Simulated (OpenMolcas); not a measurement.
# A workflow on quartet LiO

Wanted: a single-point energy (ROHF/STO-3G), then the energy (CASSCF(7,8)/STO-3G), then a single-point energy (CASPT2(7,8)/STO-3G), then a single-point energy, then the energy (SC-NEVPT2(7,8)/STO-3G), then a single-point energy, then a single-point energy (MC-PDFT[tPBE](7,8)/STO-3G) of quartet LiO. 

The calculation is run with OpenMolcas 26.06.

## 1. The system as given

The species is LiO (2 atoms), meant as a quartet with charge 0. As SMILES of the parent species, `[Li][O]`. Geometry: relaxed at PBE0-D4/def2-TZVP. That shape belongs to the parent species and isn't relaxed for this state.

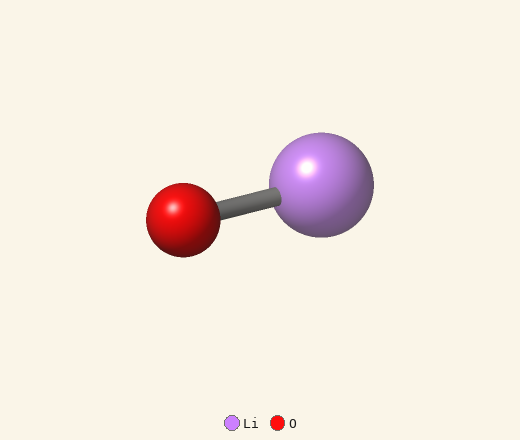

Viewed from a chosen angle; lithium purple, oxygen red.

## 2. The energy at ROHF/STO-3G (run 1)

File step1.input:

```
&gateway
baslib=$CurrDir
coord
2
angstrom
Li       0.000000       0.000000      -0.057440
O        0.000000       0.000000       1.623240
basis=STO-3G
group=NoSym
&seward
&scf
uhf
spin=4
prorbitals=1 1
&rasscf
fileorb=$Project.UnaOrb
spin=4
nactel=3 0 0
inactive=4
ras2=3
outorbitals=Canonical
orblisting=Nothing
```

The basis set STO-3G is read from a file made from the Basis Set Exchange's data (not shown).

Launch:

```console
$ export MOLCAS_MEM=1860
$ pymolcas step1.input > step1.log
```

Standard output, cut to the lines that bear on the results:

```text
--- Start Module: gateway ---
[...]
--- Stop Module: gateway /rc=_RC_ALL_IS_WELL_ ---
[...]
      Basis functions           10
[...]
--- Start Module: scf ---
[...]
       Convergence after  13 Iterations
[...]
::    Total SCF energy                                -81.1310333888
[...]
      Total spin, S                                     1.5008299145
[...]
--- Stop Module: scf /rc=_RC_ALL_IS_WELL_ ---
--- Start Module: rasscf ---
[...]
      Number of active orbitals                  3
[...]
      Spin quantum number                      1.5
[...]
      Active orbitals                            3
[...]
      Number of CSFs                             1
[...]
      Number of root(s) required                 1
[...]
      Convergence after  7 iterations
[...]
      printout of CI-coefficients larger than  0.05 for root  1
      energy=     -81.129493
      conf/sym  111     Coeff  Weight
             1  uuu   1.00000 1.00000
      Natural orbitals and occupation numbers for root  1
      sym 1:   1.000000   1.000000   1.000000
      ************************************************************************************************************************
      *                                                    Final results                                                     *
[...]
::    RASSCF root number  1 Total energy:    -81.12949333
[...]
      Total electronic charge=   11.000000
      Total            charge=   -0.000000
[...]
      Dipole Moment (debye):
      Origin of the operator (angstrom)=    0.0000    0.0000    1.1108
                   X= -5.0706E-16               Y= -1.7134E-15               Z=  3.8534E+00           Total=  3.8534E+00
      Quadrupole Moment (debye*angstrom):
[...]
--- Stop Module: rasscf /rc=_RC_ALL_IS_WELL_ ---
[...]
```

It took 2.3 s on 1 thread of Arm Neoverse V1, shared host; peak memory 0.37 GiB.

## 3. The energy at CASSCF(7,8)/STO-3G (run 2)

File step2.input:

```
&GATEWAY
 BasLib = $CurrDir
 Coord
 2
 angstrom
 Li       0.000000       0.000000      -0.057440
 O        0.000000       0.000000       1.623240
 Basis = STO-3G
 Group = NoSym

&SEWARD

&RASSCF
 FileOrb = $CurrDir/step1.RasOrb
 Spin = 4
 Nactel = 7 0 0
 Inactive = 2
 Ras2 = 8
 OrbListing = Nothing
```

The basis set STO-3G is read from a file made from the Basis Set Exchange's data (not shown).

Launch:

```console
$ export MOLCAS_MEM=1860
$ pymolcas step2.input > step2.log
```

Standard output, cut to the lines that bear on the results:

```text
--- Start Module: gateway ---
[...]
--- Stop Module: gateway /rc=_RC_ALL_IS_WELL_ ---
--- Start Module: seward ---
[...]
      Basis functions           10
--- Stop Module: seward /rc=_RC_ALL_IS_WELL_ ---
--- Start Module: rasscf ---
[...]
      Number of active orbitals                  8
[...]
      Spin quantum number                      1.5
[...]
      Active orbitals                            8
[...]
      Number of CSFs                          1344
[...]
      Number of root(s) required                 1
[...]
      Convergence after  7 iterations
[...]
      printout of CI-coefficients larger than  0.05 for root  1
      energy=     -81.137611
      conf/sym  11111111     Coeff  Weight
             1  22uuu000   0.99507 0.99017
      Natural orbitals and occupation numbers for root  1
      sym 1:   1.998535   1.990533   1.001390   1.001390   0.995322   0.003466   0.003466   0.005898
      ************************************************************************************************************************
      *                                                    Final results                                                     *
[...]
::    RASSCF root number  1 Total energy:    -81.13761104
[...]
      Total electronic charge=   11.000000
      Total            charge=   -0.000000
[...]
      Dipole Moment (debye):
      Origin of the operator (angstrom)=    0.0000    0.0000    1.1108
                   X= -4.4493E-17               Y=  5.1800E-16               Z=  3.8813E+00           Total=  3.8813E+00
      Quadrupole Moment (debye*angstrom):
[...]
--- Stop Module: rasscf /rc=_RC_ALL_IS_WELL_ ---
[...]
```

It took 1.9 s on 1 thread of Arm Neoverse V1, shared host; peak memory 0.37 GiB.

## 4. The energy at CASPT2(7,8)/STO-3G (run 3)

File step3.input:

```
* LiO CASPT2
&GATEWAY
BasLib
$CurrDir
Coord
2
angstrom
Li       0.000000       0.000000      -0.057440
O        0.000000       0.000000       1.623240
Basis
STO-3G
Group
NoSym
&SEWARD
&RASSCF
FileOrb
$CurrDir/step2.RasOrb
Spin
4
Nactel
7 0 0
Inactive
2
Ras2
8
OrbListing
Nothing
&CASPT2
IPEA
0.25
Imaginary
0.1
Frozen
1
```

The basis set STO-3G is read from a file made from the Basis Set Exchange's data (not shown).

Launch:

```console
$ export MOLCAS_MEM=1860
$ pymolcas step3.input > step3.log
```

Standard output, cut to the lines that bear on the results:

```text
--- Start Module: gateway ---
[...]
--- Stop Module: gateway /rc=_RC_ALL_IS_WELL_ ---
[...]
      Basis functions           10
[...]
--- Start Module: rasscf ---
[...]
      Number of active orbitals                  8
[...]
      Spin quantum number                      1.5
[...]
      Active orbitals                            8
[...]
      Number of CSFs                          1344
[...]
      Number of root(s) required                 1
[...]
      Convergence after  5 iterations
[...]
      printout of CI-coefficients larger than  0.05 for root  1
      energy=     -81.137611
      conf/sym  11111111     Coeff  Weight
             1  22uuu000  -0.99507 0.99017
      Natural orbitals and occupation numbers for root  1
      sym 1:   1.998535   1.990535   1.001388   1.001388   0.995325   0.003465   0.003465   0.005898
      ************************************************************************************************************************
      *                                                    Final results                                                     *
[...]
::    RASSCF root number  1 Total energy:    -81.13761104
[...]
      Total electronic charge=   11.000000
      Total            charge=    0.000000
[...]
      Dipole Moment (debye):
      Origin of the operator (angstrom)=    0.0000    0.0000    1.1108
                   X= -4.4491E-17               Y=  5.1801E-16               Z=  3.8813E+00           Total=  3.8813E+00
      Quadrupole Moment (debye*angstrom):
[...]
--- Stop Module: rasscf /rc=_RC_ALL_IS_WELL_ ---
--- Start Module: caspt2 ---
[...]
 ###    WARNING: User changed nr of frozen orbitals.                         ###
 ###############################################################################
[...]
      E2 (Variational):          -0.0002097021
      Total energy:             -81.1378207406
[...]
      Reference weight:           0.99994
[...]
::    CASPT2 Root  1     Total energy:    -81.13782074
[...]
--- Stop Module: caspt2 /rc=_RC_ALL_IS_WELL_ ---
[...]
```

Wall time 2.3 s (1 thread of Arm Neoverse V1, shared host); peak memory 0.37 GiB.

## 5. A single-point energy at CASPT2[IPEA 0](7,8)/STO-3G (run 4)

File step4.input:

```
&gateway
 baslib
 $CurrDir
 coord
 2
 angstrom
 Li       0.000000       0.000000      -0.057440
 O        0.000000       0.000000       1.623240
 basis
 STO-3G
 group
 NoSym

&seward

&rasscf
 fileorb
 $CurrDir/step2.RasOrb
 spin
 4
 nactel
 7 0 0
 inactive
 2
 ras2
 8
 orblisting
 Nothing

&caspt2
 ipea
 0
 imaginary
 0.1
 frozen
 1
```

The basis set STO-3G is read from a file made from the Basis Set Exchange's data (not shown).

Launch:

```console
$ export MOLCAS_MEM=1860
$ pymolcas step4.input > step4.log
```

Standard output, cut to the lines that bear on the results:

```text
--- Start Module: gateway ---
[...]
--- Stop Module: gateway /rc=_RC_ALL_IS_WELL_ ---
[...]
      Basis functions           10
[...]
--- Start Module: rasscf ---
[...]
      Number of active orbitals                  8
[...]
      Spin quantum number                      1.5
[...]
      Active orbitals                            8
[...]
      Number of CSFs                          1344
[...]
      Number of root(s) required                 1
[...]
      Convergence after  5 iterations
[...]
      printout of CI-coefficients larger than  0.05 for root  1
      energy=     -81.137611
      conf/sym  11111111     Coeff  Weight
             1  22uuu000  -0.99507 0.99017
      Natural orbitals and occupation numbers for root  1
      sym 1:   1.998535   1.990535   1.001388   1.001388   0.995325   0.003465   0.003465   0.005898
      ************************************************************************************************************************
      *                                                    Final results                                                     *
[...]
::    RASSCF root number  1 Total energy:    -81.13761104
[...]
      Total electronic charge=   11.000000
      Total            charge=    0.000000
[...]
      Dipole Moment (debye):
      Origin of the operator (angstrom)=    0.0000    0.0000    1.1108
                   X= -4.4491E-17               Y=  5.1801E-16               Z=  3.8813E+00           Total=  3.8813E+00
      Quadrupole Moment (debye*angstrom):
[...]
--- Stop Module: rasscf /rc=_RC_ALL_IS_WELL_ ---
--- Start Module: caspt2 ---
[...]
 ###    WARNING: User changed nr of frozen orbitals.                         ###
 ###############################################################################
[...]
      E2 (Variational):          -0.0002154323
      Total energy:             -81.1378264708
[...]
      Reference weight:           0.99993
[...]
::    CASPT2 Root  1     Total energy:    -81.13782647
[...]
--- Stop Module: caspt2 /rc=_RC_ALL_IS_WELL_ ---
[...]
```

Run time: 2.3 s. Hardware: 1 thread of Arm Neoverse V1, shared host; peak memory 0.37 GiB.

## 6. A single-point energy at SC-NEVPT2(7,8)/STO-3G (run 5)

File step5.inp:

```
* LiO NEVPT2

&GATEWAY
 BasLib = $CurrDir
 Coord
 2
 angstrom
 Li       0.000000       0.000000      -0.057440
 O        0.000000       0.000000       1.623240
 Basis = STO-3G
 Group = NoSym

&SEWARD

&RASSCF
 FileOrb = $CurrDir/step2.RasOrb
 Spin = 4
 Nactel = 7 0 0
 Inactive = 2
 Ras2 = 8
 OrbListing = Nothing

&CASPT2
 SC-NEVPT2
 Frozen = 1
```

The basis set STO-3G is read from a file made from the Basis Set Exchange's data (not shown).

Launch:

```console
$ export MOLCAS_MEM=1860
$ pymolcas step5.inp > step5.log
```

Standard output, cut to the lines that bear on the results:

```text
--- Start Module: gateway ---
[...]
--- Stop Module: gateway /rc=_RC_ALL_IS_WELL_ ---
[...]
      Basis functions           10
[...]
--- Start Module: rasscf ---
[...]
      Number of active orbitals                  8
[...]
      Spin quantum number                      1.5
[...]
      Active orbitals                            8
[...]
      Number of CSFs                          1344
[...]
      Number of root(s) required                 1
[...]
      Convergence after  5 iterations
[...]
      printout of CI-coefficients larger than  0.05 for root  1
      energy=     -81.137611
      conf/sym  11111111     Coeff  Weight
             1  22uuu000  -0.99507 0.99017
      Natural orbitals and occupation numbers for root  1
      sym 1:   1.998535   1.990535   1.001388   1.001388   0.995325   0.003465   0.003465   0.005898
      ************************************************************************************************************************
      *                                                    Final results                                                     *
[...]
::    RASSCF root number  1 Total energy:    -81.13761104
[...]
      Total electronic charge=   11.000000
      Total            charge=    0.000000
[...]
      Dipole Moment (debye):
      Origin of the operator (angstrom)=    0.0000    0.0000    1.1108
                   X= -4.4491E-17               Y=  5.1801E-16               Z=  3.8813E+00           Total=  3.8813E+00
      Quadrupole Moment (debye*angstrom):
[...]
--- Stop Module: rasscf /rc=_RC_ALL_IS_WELL_ ---
--- Start Module: caspt2 ---
[...]
 ###    WARNING: User changed nr of frozen orbitals.                         ###
 ###############################################################################
[...]
      E2 (Variational):          -0.0002138606
[...]
      E2 (Variational):          -0.0002122842
      Total energy:             -81.1378233228
[...]
      Reference weight:           0.99994
[...]
::    SC-NEVPT2 Root  1     Total energy:    -81.13782332
[...]
--- Stop Module: caspt2 /rc=_RC_ALL_IS_WELL_ ---
[...]
```

Wall time 3 s (1 thread of Arm Neoverse V1, shared host); peak memory 0.37 GiB.

## 7. A single-point energy at PC-NEVPT2(7,8)/STO-3G (run 6)

File step6.input:

```
>>> EXPORT MOLCAS_PRINT=2

&gateway
 baslib
 $CurrDir
 coord
 2
 angstrom
 Li       0.000000       0.000000      -0.057440
 O        0.000000       0.000000       1.623240
 basis
 STO-3G
 group
 NoSym

&seward

&rasscf
 fileorb
 $CurrDir/step2.RasOrb
 spin
 4
 nactel
 7 0 0
 inactive
 2
 ras2
 8
 orblisting
 Nothing

&caspt2
 pc-nevpt2
 frozen
 1
```

The basis set STO-3G is read from a file made from the Basis Set Exchange's data (not shown).

Launch:

```console
$ export MOLCAS_MEM=1860
$ pymolcas step6.input > step6.log
```

Standard output, cut to the lines that bear on the results:

```text
--- Start Module: gateway ---
[...]
--- Stop Module: gateway /rc=_RC_ALL_IS_WELL_ ---
[...]
      Basis functions           10
[...]
--- Start Module: rasscf ---
[...]
      Number of active orbitals                  8
[...]
      Spin quantum number                      1.5
[...]
      Active orbitals                            8
[...]
      Number of CSFs                          1344
[...]
      Number of root(s) required                 1
[...]
      Convergence after  5 iterations
[...]
      printout of CI-coefficients larger than  0.05 for root  1
      energy=     -81.137611
      conf/sym  11111111     Coeff  Weight
             1  22uuu000  -0.99507 0.99017
      Natural orbitals and occupation numbers for root  1
      sym 1:   1.998535   1.990535   1.001388   1.001388   0.995325   0.003465   0.003465   0.005898
      ************************************************************************************************************************
      *                                                    Final results                                                     *
[...]
::    RASSCF root number  1 Total energy:    -81.13761104
[...]
      Total electronic charge=   11.000000
      Total            charge=    0.000000
[...]
      Dipole Moment (debye):
      Origin of the operator (angstrom)=    0.0000    0.0000    1.1108
                   X= -4.4491E-17               Y=  5.1801E-16               Z=  3.8813E+00           Total=  3.8813E+00
      Quadrupole Moment (debye*angstrom):
[...]
--- Stop Module: rasscf /rc=_RC_ALL_IS_WELL_ ---
--- Start Module: caspt2 ---
[...]
 ###    WARNING: User changed nr of frozen orbitals.                         ###
 ###############################################################################
[...]
      E2 (Variational):          -0.0002138606
[...]
      E2 (Variational):          -0.0002122842
      Total energy:             -81.1378233228
[...]
      Reference weight:           0.99994
[...]
::    PC-NEVPT2 Root  1     Total energy:    -81.13782490
[...]
--- Stop Module: caspt2 /rc=_RC_ALL_IS_WELL_ ---
[...]
```

Wall time 3.6 s (1 thread of Arm Neoverse V1, shared host); peak memory 0.37 GiB.

## 8. A single-point energy at MC-PDFT[tPBE](7,8)/STO-3G (run 7)

File step7.inp:

```
* LiO MC-PDFT
&GATEWAY
BasLib=$CurrDir
Coord
2
angstrom
Li       0.000000       0.000000      -0.057440
O        0.000000       0.000000       1.623240
Basis=STO-3G
Group=NoSym
&SEWARD
&RASSCF
FileOrb=$CurrDir/step2.RasOrb
Spin=4
Nactel=7 0 0
Inactive=2
Ras2=8
OrbListing=Nothing
&MCPDFT
KSDFT=T:PBE
```

The basis set STO-3G is read from a file made from the Basis Set Exchange's data (not shown).

Launch:

```console
$ export MOLCAS_MEM=1860
$ pymolcas step7.inp > step7.log
```

Standard output, cut to the lines that bear on the results:

```text
--- Start Module: gateway ---
[...]
--- Stop Module: gateway /rc=_RC_ALL_IS_WELL_ ---
[...]
      Basis functions           10
[...]
--- Start Module: rasscf ---
[...]
      Number of active orbitals                  8
[...]
      Spin quantum number                      1.5
[...]
      Active orbitals                            8
[...]
      Number of CSFs                          1344
[...]
      Number of root(s) required                 1
[...]
      Convergence after  5 iterations
[...]
      printout of CI-coefficients larger than  0.05 for root  1
      energy=     -81.137611
      conf/sym  11111111     Coeff  Weight
             1  22uuu000  -0.99507 0.99017
      Natural orbitals and occupation numbers for root  1
      sym 1:   1.998535   1.990535   1.001388   1.001388   0.995325   0.003465   0.003465   0.005898
      ************************************************************************************************************************
      *                                                    Final results                                                     *
[...]
::    RASSCF root number  1 Total energy:    -81.13761104
[...]
      Total electronic charge=   11.000000
      Total            charge=    0.000000
[...]
      Dipole Moment (debye):
      Origin of the operator (angstrom)=    0.0000    0.0000    1.1108
                   X= -4.4491E-17               Y=  5.1801E-16               Z=  3.8813E+00           Total=  3.8813E+00
      Quadrupole Moment (debye*angstrom):
[...]
--- Stop Module: rasscf /rc=_RC_ALL_IS_WELL_ ---
--- Start Module: mcpdft ---
[...]
 ###    WARNING: Deprecation warning: KSDF should be replaced                ###
 ###    with FUNC keyword                                                    ###
 ###############################################################################
[...]
::    MCPDFT root number  1 Total energy:    -81.30328441
--- Stop Module: mcpdft /rc=_RC_ALL_IS_WELL_ ---
[...]
```

Wall time 2 s (1 thread of Arm Neoverse V1, shared host); peak memory 0.37 GiB.

## 9. What came out

| quantity | value |
| --- | --- |
| run 1, ROHF/STO-3G: total energy | -81.12949 Eh |
| run 1, ROHF/STO-3G: dipole moment | 3.85 D |
| run 2, CASSCF(7,8)/STO-3G: total energy | -81.13761 Eh |
| run 2, CASSCF(7,8)/STO-3G: dipole moment (CASSCF density) | 3.88 D |
| run 3, CASPT2(7,8)/STO-3G: total energy | -81.13782 Eh |
| run 3, CASPT2(7,8)/STO-3G: dipole moment (CASSCF density) | 3.88 D |
| run 4, CASPT2[IPEA 0](7,8)/STO-3G: total energy | -81.13783 Eh |
| run 4, CASPT2[IPEA 0](7,8)/STO-3G: dipole moment (CASSCF density) | 3.88 D |
| run 5, SC-NEVPT2(7,8)/STO-3G: total energy | -81.13782 Eh |
| run 5, SC-NEVPT2(7,8)/STO-3G: dipole moment (CASSCF density) | 3.88 D |
| run 6, PC-NEVPT2(7,8)/STO-3G: total energy | -81.13782 Eh |
| run 6, PC-NEVPT2(7,8)/STO-3G: dipole moment (CASSCF density) | 3.88 D |
| run 7, MC-PDFT[tPBE](7,8)/STO-3G: total energy | -81.30328 Eh |
| run 7, MC-PDFT[tPBE](7,8)/STO-3G: dipole moment (CASSCF density) | 3.88 D |
